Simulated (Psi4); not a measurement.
# Single-point calculation, with input and output: CH$_{6}$GaN (part 1 of 2)

- system: CH$_{6}$GaN
- method: M06-2X/def2-SVP, UKS (Psi4 1.11)

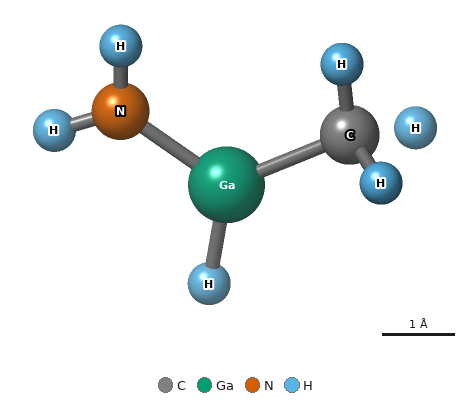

Figure 1. The input geometry (ball-and-stick view, seen at a tilt). Sticks mark near contacts.

**Input (job.dat)**
```
memory 1600 MB

molecule {
  0 1
  C     -0.136023     1.057625    -0.852298
  Ga     0.656477    -0.418975     0.168102
  N      0.074877    -0.694675     1.869302
  H     -0.756000     0.568300    -2.033100
  H      0.636477     1.765125    -1.163098
  H     -0.883223     1.596425    -0.267598
  H      1.760977    -1.408375    -0.336198
  H      0.419577    -1.423675     2.470202
  H     -0.628523    -0.138375     2.324702
  units angstrom
  symmetry c1
}

set {
  reference uks
  guess_mix true
}

set reference uhf
set stability_analysis follow
set max_attempts 5
energy('scf/def2-SVP')
set reference uks
set stability_analysis none
set guess read
set guess_mix false

energy('m06-2x/def2-SVP')
```

Command:
```bash
psi4 -n 1 job.dat job.out
```

**Output**
```
Psi4 1.11 release

   => Loading Basis Set <=

    Name: DEF2-SVP
    Role: ORBITAL
    Keyword: BASIS

         ---------------------------------------------------------
                                   SCF
                              UHF Reference
                        1 Threads,   1525 MiB Core
         ---------------------------------------------------------

  ==> Geometry <==

    Molecular point group: c1
    Full point group: C1

    Geometry (in Angstrom), charge = 0, multiplicity = 1:

       Center              X                  Y                   Z               Mass
    ------------   -----------------  -----------------  -----------------  -----------------
         C           -0.583832867835     1.304687118259    -1.134916977779    12.000000000000
         GA           0.208667132165    -0.171912881741    -0.114516977779    68.925573500000
         N           -0.372932867835    -0.447612881741     1.586683022221    14.003074004430
         H           -1.203809867835     0.815362118259    -2.315718977779     1.007825032230
         H            0.188667132165     2.012187118259    -1.445716977779     1.007825032230
         H           -1.331032867835     1.843487118259    -0.550216977779     1.007825032230
         H            1.313167132165    -1.161312881741    -0.618816977779     1.007825032230
         H           -0.028232867835    -1.176612881741     2.187583022221     1.007825032230
         H           -1.076332867835     0.108687118259     2.042083022221     1.007825032230

  Running in c1 symmetry.

  Rotational constants: A =      0.56776  B =      0.18189  C =      0.14263 [cm^-1]
  Rotational constants: A =  17021.09286  B =   5453.01611  C =   4275.99500 [MHz]
  Nuclear repulsion =  187.260754827624481

  Charge       = 0
  Multiplicity = 1
  Electrons    = 50
  Nalpha       = 25
  Nbeta        = 25

  ==> Algorithm <==

  SCF Algorithm Type is DF.
  DIIS enabled.
  MOM disabled.
  Fractional occupation disabled.
  Guess Type is SAD.
  Energy threshold   = 1.00e-06
  Density threshold  = 1.00e-06
  Integral threshold = 1.00e-12

  ==> Primary Basis <==

  Basis Set: DEF2-SVP
    Blend: DEF2-SVP
    Number of shells: 42
    Number of basis functions: 90
    Number of Cartesian functions: 95
    Spherical Harmonics?: true
    Max angular momentum: 2

   => Loading Basis Set <=

    Name: (DEF2-SVP AUX)
    Role: JKFIT
    Keyword: DF_BASIS_SCF

  ==> Integral Setup <==

  DFHelper Memory: AOs need 0.036 GiB; user supplied 1.118 GiB.
  SCF_SUBTYPE=INCORE selected. In-core MEM_DF algorithm will be used.
  Using in-core AOs.

  ==> MemDFJK: Density-Fitted J/K Matrices <==

    J tasked:                   Yes
    K tasked:                   Yes
    wK tasked:                   No
    Memory [MiB]:              1144
    Algorithm:                 Core
    Schwarz Cutoff:           1E-12
    Mask sparsity (%):       0.9383
    Fitting Condition:        1E-10

   => Auxiliary Basis Set <=

  Basis Set: (DEF2-SVP AUX)
    Blend: DEF2-UNIVERSAL-JKFIT
    Number of shells: 146
    Number of basis functions: 526
    Number of Cartesian functions: 673
    Spherical Harmonics?: true
    Max angular momentum: 5

  Minimum eigenvalue in the overlap matrix is 1.4795883117E-02.
  Reciprocal condition number of the overlap matrix is 2.9105465583E-03.
    Using symmetric orthogonalization.

  ==> Pre-Iterations <==

  SCF Guess: Superposition of Atomic Densities via on-the-fly atomic UHF (no occupation information).

   -------------------------
    Irrep   Nso     Nmo
   -------------------------
     A         90      90
   -------------------------
    Total      90      90
   -------------------------

  ==> Iterations <==

                           Total Energy        Delta E     RMS |[F,P]|

   @DF-UHF iter SAD: -2013.93338780142813   -2.01393e+03   0.00000e+00
  Mixing beta HOMO/LUMO orbitals (25,26)
   @DF-UHF iter   1: -2017.21500948899484   -3.28162e+00   2.53802e-02 ADIIS/DIIS
   @DF-UHF iter   2: -2015.53479775370852    1.68021e+00   4.08328e-02 ADIIS/DIIS
   @DF-UHF iter   3: -2017.25113457600287   -1.71634e+00   2.55296e-02 ADIIS/DIIS
   @DF-UHF iter   4: -2018.69774529518463   -1.44661e+00   1.50415e-03 ADIIS/DIIS
   @DF-UHF iter   5: -2018.71229974375524   -1.45544e-02   6.38396e-04 ADIIS/DIIS
   @DF-UHF iter   6: -2018.71409574219797   -1.79600e-03   2.04667e-04 ADIIS/DIIS
   @DF-UHF iter   7: -2018.71436848700773   -2.72745e-04   5.31087e-05 DIIS
   @DF-UHF iter   8: -2018.71440512859658   -3.66416e-05   2.73237e-05 DIIS
   @DF-UHF iter   9: -2018.71441502768289   -9.89909e-06   1.52254e-05 DIIS
   @DF-UHF iter  10: -2018.71442076736435   -5.73968e-06   8.65687e-06 DIIS
   @DF-UHF iter  11: -2018.71442334724338   -2.57988e-06   5.19663e-06 DIIS
   @DF-UHF iter  12: -2018.71442452704741   -1.17980e-06   2.92615e-06 DIIS
   @DF-UHF iter  13: -2018.71442493242012   -4.05373e-07   1.11698e-06 DIIS
   @DF-UHF iter  14: -2018.71442497761586   -4.51957e-08   3.72322e-07 DIIS
  Energy and wave function converged.

    Wavefunction stable under totally symmetric rotations.
    Lowest totally symmetric eigenvalue: 0.110236
    Lowest UHF->UHF stability eigenvalues:
       A 0.110236

    Stability analysis over.

  ==> Post-Iterations <==

   @Spin Contamination Metric:   5.749054566E-09
   @S^2 Expected:                0.000000000E+00
   @S^2 Observed:                5.749054566E-09
   @S   Expected:                0.000000000E+00
   @S   Observed:                0.000000000E+00

    Orbital Energies [Eh]
    ---------------------

    Alpha Occupied:

       1A   -378.760853     2A    -48.130577     3A    -42.472964
       4A    -42.469350     5A    -42.468956     6A    -15.521587
       7A    -11.238115     8A     -6.372004     9A     -4.471113
      10A     -4.464744    11A     -4.464153    12A     -1.189886
      13A     -1.179670    14A     -1.179276    15A     -1.177095
      16A     -1.174455    17A     -1.068259    18A     -0.886236
      19A     -0.630448    20A     -0.595030    21A     -0.551694
      22A     -0.489537    23A     -0.449827    24A     -0.403966
      25A     -0.385526

    Alpha Virtual:

      26A      0.095501    27A      0.133099    28A      0.166622
      29A      0.211106    30A      0.222415    31A      0.256136
      32A      0.265783    33A      0.277086    34A      0.290297
      35A      0.305302    36A      0.454520    37A      0.472663
      38A      0.522257    39A      0.538936    40A      0.596687
      41A      0.616834    42A      0.627495    43A      0.736109
      44A      0.749734    45A      0.797351    46A      0.835117
      47A      0.850328    48A      0.896396    49A      0.925059
      50A      0.942829    51A      0.997086    52A      1.056022
      53A      1.094675    54A      1.101789    55A      1.150665
      56A      1.210096    57A      1.254226    58A      1.533311
      59A      1.567151    60A      1.651245    61A      1.750786
      62A      1.790272    63A      1.848755    64A      1.914674
      65A      1.924775    66A      1.982317    67A      2.042292
      68A      2.080868    69A      2.106341    70A      2.149542
      71A      2.189424    72A      2.253974    73A      2.378494
      74A      2.424065    75A      2.446727    76A      2.459366
      77A      2.494035    78A      2.582919    79A      2.604341
      80A      2.643757    81A      2.726483    82A      2.793262
      83A      2.839043    84A      2.857515    85A      2.971170
      86A      3.170013    87A      3.261540    88A      3.295148
      89A      3.519154    90A      3.742325

    Beta Occupied:

       1A   -378.760853     2A    -48.130577     3A    -42.472964
       4A    -42.469350     5A    -42.468956     6A    -15.521593
       7A    -11.238111     8A     -6.372004     9A     -4.471113
      10A     -4.464744    11A     -4.464153    12A     -1.189887
      13A     -1.179669    14A     -1.179275    15A     -1.177095
      16A     -1.174455    17A     -1.068270    18A     -0.886229
      19A     -0.630451    20A     -0.595032    21A     -0.551692
      22A     -0.489538    23A     -0.449827    24A     -0.403959
      25A     -0.385548

    Beta Virtual:

      26A      0.095498    27A      0.133100    28A      0.166623
      29A      0.211107    30A      0.222416    31A      0.256135
      32A      0.265784    33A      0.277087    34A      0.290296
      35A      0.305303    36A      0.454521    37A      0.472663
      38A      0.522258    39A      0.538934    40A      0.596686
      41A      0.616835    42A      0.627494    43A      0.736107
      44A      0.749733    45A      0.797352    46A      0.835119
      47A      0.850332    48A      0.896399    49A      0.925062
      50A      0.942831    51A      0.997086    52A      1.056020
      53A      1.094662    54A      1.101789    55A      1.150664
      56A      1.210093    57A      1.254225    58A      1.533310
      59A      1.567150    60A      1.651245    61A      1.750783
      62A      1.790272    63A      1.848756    64A      1.914675
      65A      1.924776    66A      1.982316    67A      2.042291
      68A      2.080869    69A      2.106342    70A      2.149543
      71A      2.189424    72A      2.253976    73A      2.378494
      74A      2.424065    75A      2.446724    76A      2.459366
      77A      2.494034    78A      2.582919    79A      2.604343
      80A      2.643756    81A      2.726484    82A      2.793263
      83A      2.839036    84A      2.857516    85A      2.971163
      86A      3.170014    87A      3.261536    88A      3.295150
      89A      3.519150    90A      3.742322

    Final Occupation by Irrep:
              A
    DOCC [    25 ]
    SOCC [     0 ]
    NA   [    25 ]
    NB   [    25 ]

  @DF-UHF Final Energy: -2018.71442497761586

   => Energetics <=

    Nuclear Repulsion Energy =            187.2607548276244813
    One-Electron Energy =               -3187.5595662342584546
    Two-Electron Energy =                 981.5843864290180818
    Total Energy =                      -2018.7144249776156357

  UHF NO Occupations:
  HONO-2 :   23  A 2.0000000
  HONO-1 :   24  A 2.0000000
  HONO-0 :   25  A 2.0000000
  LUNO+0 :   26  A 0.0000000
  LUNO+1 :   27  A 0.0000000
  LUNO+2 :   28  A 0.0000000
  LUNO+3 :   29  A 0.0000000

Computation Completed

Properties will be evaluated at   0.000000,   0.000000,   0.000000 [a0]

Properties computed using the SCF density matrix

 Multipole Moments:

 ------------------------------------------------------------------------------------
     Multipole            Electronic (a.u.)      Nuclear  (a.u.)        Total (a.u.)
 ------------------------------------------------------------------------------------

 L = 1.  Multiply by 2.5417464519 to convert [e a0] to [Debye]
 Dipole X            :          3.2415176           -3.3682864           -0.1267688
 Dipole Y            :         -3.2659588            3.4153604            0.1494017
 Dipole Z            :          0.2280562            0.0877761            0.3158323
 Magnitude           :                                                    0.3716735

 ------------------------------------------------------------------------------------

	total time  =          3 seconds =       0.05 minutes

   => Loading Basis Set <=

    Name: DEF2-SVP
    Role: ORBITAL
    Keyword: BASIS

         ---------------------------------------------------------
                                   SCF
                              UKS Reference
                        1 Threads,   1525 MiB Core
         ---------------------------------------------------------

  ==> Geometry <==

    Molecular point group: c1
    Full point group: C1

    Geometry (in Angstrom), charge = 0, multiplicity = 1:
```

Run time: the Psi4 run behind this (9 atoms in its input) needed 14 s of wall time on one thread of AMD EPYC 9R45 (Zen 5). The host was shared with other jobs, which can slow a run.
